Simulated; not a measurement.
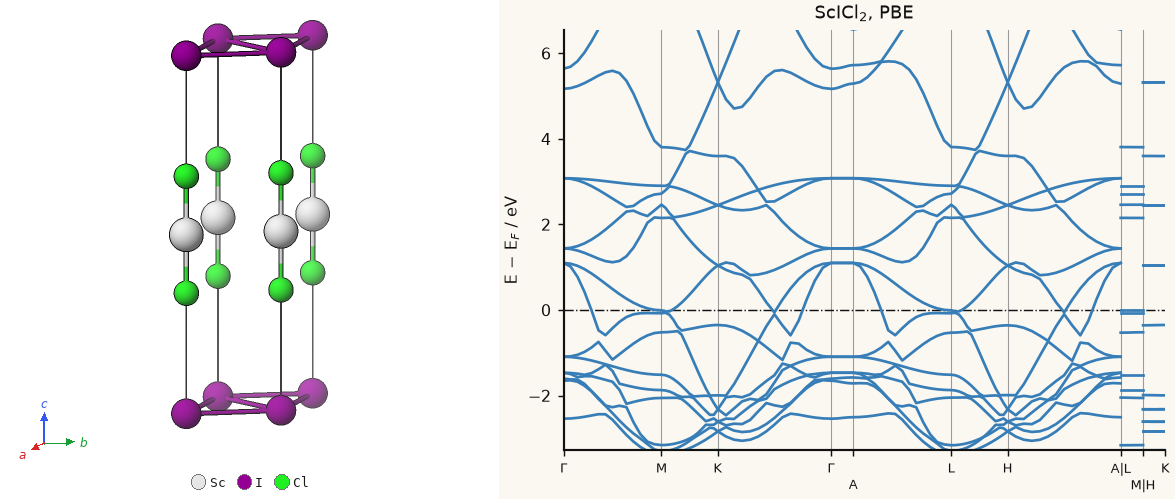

Band structure, beside the structure. Energies are counted from the Fermi level.

The input:

```
crystal:
  lattice:
    - [3.6664609997, 0.0, 0.0]
    - [-1.8332304999, 3.1752483677, 0.0]
    - [0.0, 0.0, 13.8705147513]
  atoms:
    - { symbol: Sc, position: [0.0, 0.0, 0.5] }
    - { symbol: I, position: [0.0, 0.0, 0.0] }
    - { symbol: Cl, position: [0.0, 0.0, 0.3366364989] }
    - { symbol: Cl, position: [0.0, 0.0, 0.6633635011] }
basis:
  ecutwfc: 420
kpoints:
  mp_grid: { grid: [15, 15, 4] }
  band_path:
    path:
      - [[0.0, 0.0, 0.0], [0.5, 0.0, 0.0], [0.33333333, 0.33333333, 0.0], [0.0, 0.0, 0.0], [0.0, 0.0, 0.5], [0.5, 0.0, 0.5], [0.33333333, 0.33333333, 0.5], [0.0, 0.0, 0.5]]
      - [[0.5, 0.0, 0.5], [0.5, 0.0, 0.0]]
      - [[0.33333333, 0.33333333, 0.5], [0.33333333, 0.33333333, 0.0]]
    npoints: 14
hamiltonian:
  xc: pbe
scf:
  occupations: { method: gaussian, width: 0.1 }
  n_extra_bands: 10
output:
  forces: true
  stress: true
  eigenvalues: true
  populations: true
  dos: { projected: true, de: 0.02, nscf_kmesh: { grid: [18, 18, 5] } }
  bader: true
  write_density: true
  write_potential: true
  elf: true
  volumetric_format: npy
```

Command:
```bash
dft run input.yaml --threads 1 --pin off --max-ram 2048MiB --backend cpu --events-out ev --progress --plain --runs-dir out
```

> Is there a gap at the Fermi level?

A metal: bands cross the Fermi level along this path.

The structure is an invented one, so it need not be a known or stable phase.

The PBE single point behind this (4 atoms in its input) needed 80 s (wall time) on one thread of Arm Neoverse V1, with a peak memory of 0.69 GiB. The host was shared with other jobs. The program was a development build.
